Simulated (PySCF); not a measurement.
NMR shielding calculation, with input and output: C5H8S

- system: C5H8S, SMILES C1=CSCCC1
- method: GIAO X3LYP/pcSseg-1 NMR shielding, non-relativistic, gas phase (PySCF 2.14.0)

The geometry comes from this level: GFN2-xTB. Figures and captions count atoms from 1; the log counts them from 0 in places.

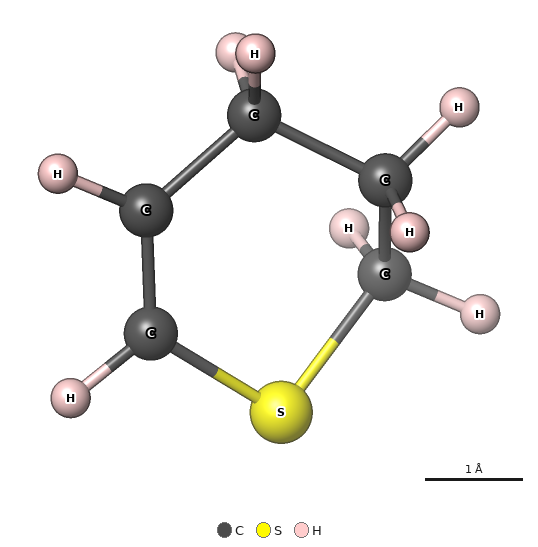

Figure 1. The structure (ball-and-stick view, seen at a tilt). Bond lengths as drawn: C–C 1.33 to 1.53 Å, C–H 1.08 to 1.10 Å and C–S 1.75 to 1.82 Å.

**Input**
```
{"job": {"kind": "nmr", "xc": "X3LYP", "basis": "pcSseg-1", "pop": true}, "charge": 0, "multiplicity": 1}
C      1.290613    -0.609960    -0.404478
C      1.694442     0.564358     0.059770
S      0.671654     1.846471     0.667218
C     -0.962991     1.186097     0.202041
C     -1.045286    -0.304347     0.476546
C     -0.128539    -1.086875    -0.460288
H      2.035044    -1.299919    -0.777192
H      2.736281     0.838076     0.101402
H     -1.120048     1.403565    -0.854872
H     -1.684161     1.746345     0.795546
H     -2.077628    -0.635873     0.342200
H     -0.759474    -0.495264     1.513335
H     -0.496839    -1.006509    -1.489599
H     -0.153746    -2.146637    -0.193793
```

The first line tells a small driver script what to run in PySCF; the rest is the geometry in Å.

Machine: 1 CPU thread, shared host.

Launched with:
```bash
OMP_NUM_THREADS=1 python <driver script> task.json out
```

**The program's output**
```
coarse grid: 12016 points
cycle   1  E = -593.2668292938  dE =  7.370e-01  |g| = 3.623e-01  |ddm| = 3.459e+00
cycle   2  E = -593.2554613970  dE =  1.137e-02  |g| = 4.262e-01  |ddm| = 7.325e-01
cycle   3  E = -593.3022377309  dE = -4.678e-02  |g| = 7.661e-02  |ddm| = 4.548e-01
cycle   4  E = -593.3036118015  dE = -1.374e-03  |g| = 3.332e-02  |ddm| = 1.332e-01
cycle   5  E = -593.3038708736  dE = -2.591e-04  |g| = 1.117e-02  |ddm| = 3.898e-02
cycle   6  E = -593.3038996070  dE = -2.873e-05  |g| = 3.010e-03  |ddm| = 1.238e-02
cycle   7  E = -593.3039015322  dE = -1.925e-06  |g| = 5.623e-04  |ddm| = 3.250e-03
final grid: 110768 points
cycle   8  E = -593.3524264855  dE = -3.084e-05  |g| = 5.900e-03  |ddm| = 2.317e-02
cycle   9  E = -593.3524202004  dE =  6.285e-06  |g| = 7.684e-03  |ddm| = 1.154e-02
cycle  10  E = -593.3524352478  dE = -1.505e-05  |g| = 8.360e-04  |ddm| = 7.455e-03
cycle  11  E = -593.3524354204  dE = -1.726e-07  |g| = 3.009e-04  |ddm| = 1.373e-03
cycle  12  E = -593.3524354418  dE = -2.133e-08  |g| = 8.965e-05  |ddm| = 3.139e-04
cycle  13  E = -593.3524354435  dE = -1.750e-09  |g| = 2.718e-05  |ddm| = 9.329e-05
cycle  14  E = -593.3524354437  dE = -1.687e-10  |g| = 4.053e-06  |ddm| = 2.551e-05
```

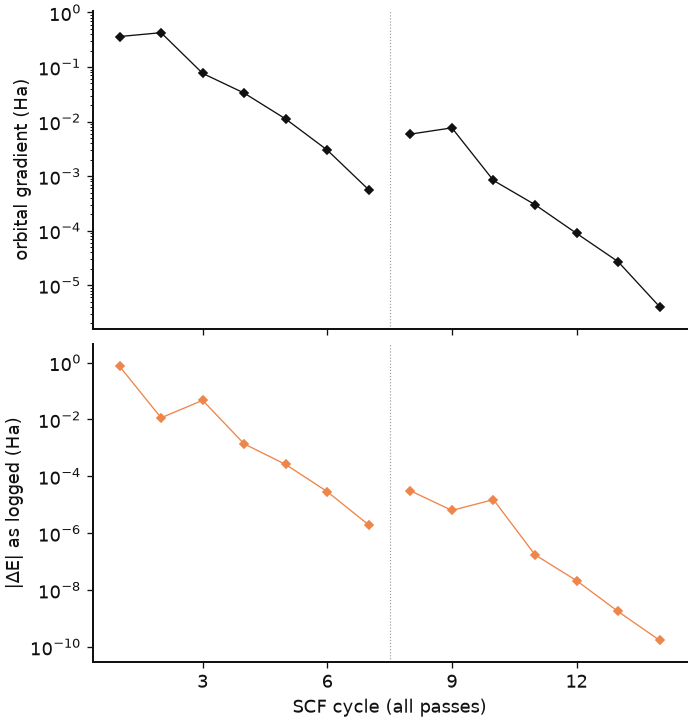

Figure 2. Convergence of the self-consistent field: orbital gradient and size of the energy change against the SCF cycle. The dotted line marks the change from a coarse to the final integration grid. The first 7 cycles use a coarse grid, the final grid takes over at cycle 8, and the field converges after 14 cycles in all.

```
converged SCF energy = -593.3524354437

GIAO shielding tensors (ppm)
atom      isotropic    diamagn.    paramagn.     s11        s22        s33       span
  0 C       56.413     253.095    -196.681    -49.100     58.987    159.353    208.453
  1 C       50.258     256.317    -206.059    -57.088     60.758    147.105    204.193
  2 S      456.625    1055.506    -598.881    278.019    496.070    595.785    317.766
  3 C      147.429     248.601    -101.172    138.543    148.854    154.889     16.347
  4 C      155.320     246.282     -90.961    140.112    156.347    169.501     29.389
  5 C      152.403     246.320     -93.916    139.977    154.725    162.508     22.531
  6 H       26.036      30.116      -4.080     23.590     26.147     28.373      4.783
  7 H       25.821      29.673      -3.851     23.031     26.289     28.145      5.113
  8 H       28.739      30.555      -1.817     23.896     27.595     34.725     10.829
  9 H       29.179      29.512      -0.334     24.282     27.448     35.805     11.523
 10 H       29.777      29.712       0.065     25.127     28.085     36.119     10.993
 11 H       29.961      30.516      -0.555     26.641     28.198     35.044      8.403
 12 H       29.490      30.091      -0.601     26.069     27.240     35.162      9.093
 13 H       29.598      29.572       0.026     25.214     27.871     35.709     10.494
```

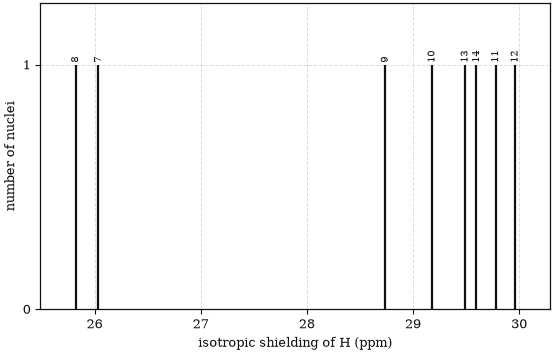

Figure 3. Isotropic shieldings of the hydrogen nuclei in this fixed geometry, labelled by atom number; shielding grows to the right, so chemical shift grows to the left. The least shielded is H8 (25.8 ppm), the most shielded H12 (30.0 ppm).

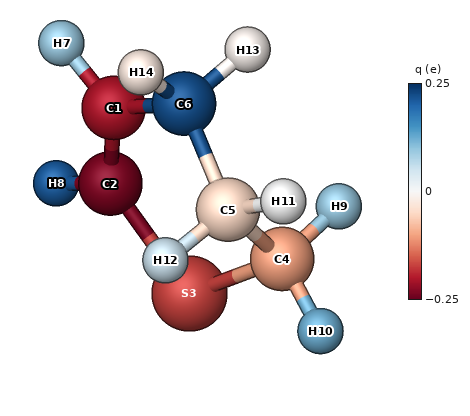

Figure 4. ESP-fitted charges, as the colour of each atom (ball-and-stick view, seen at a tilt; atoms are numbered from 1 in the order of the input). By element: C −0.23 to +0.22, S −0.17 and H −0.02 to +0.21 e.

**Results in brief**

- outcome: converged
- total energy: −593.352435 hartree
- HOMO: −5.75 eV
- LUMO: 0.26 eV
- dipole moment: 1.69 D
- isotropic shielding, C: 50.3 to 155.3 ppm
- isotropic shielding, S: 456.6 ppm
- isotropic shielding, H: 25.8 to 30.0 ppm
- wall time: 16 s
- peak memory: 0.85 GiB

**Notes**

Settings chosen away from the usual ones: X3LYP/pcSseg-1.

Hardware: one thread of Arm Neoverse V1. The machine was shared with other jobs.
